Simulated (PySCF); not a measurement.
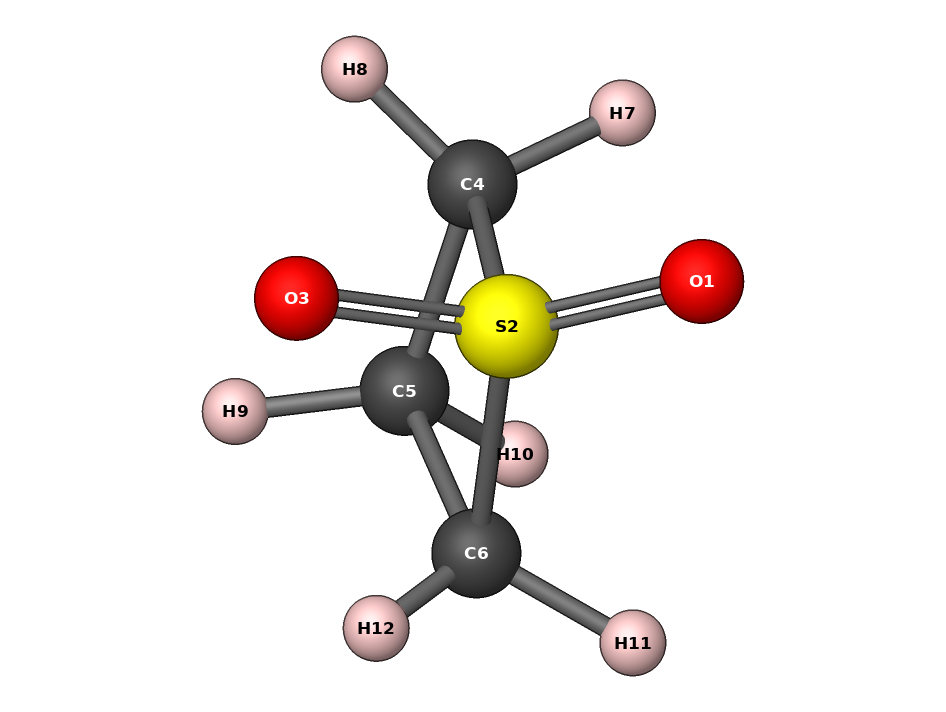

The questions are on isotropic NMR shieldings of the C atoms. Geometry: a frame of a GFN2-xTB molecular-dynamics simulation, not a minimum. Properties computed with GIAO PBE0/pcSseg-1 NMR shielding, non-relativistic, gas phase (PySCF 2.14.0).

Give the isotropic NMR shieldings of the C atoms atom by atom.

| atom | σ (ppm) |
| --- | --- |
| C4 | 111.9 |
| C5 | 173.4 |
| C6 | 99.8 |

The PBE0/pcSseg-1 NMR shielding run behind this (12 atoms in its input) took 33 s on one thread (processor not recorded).
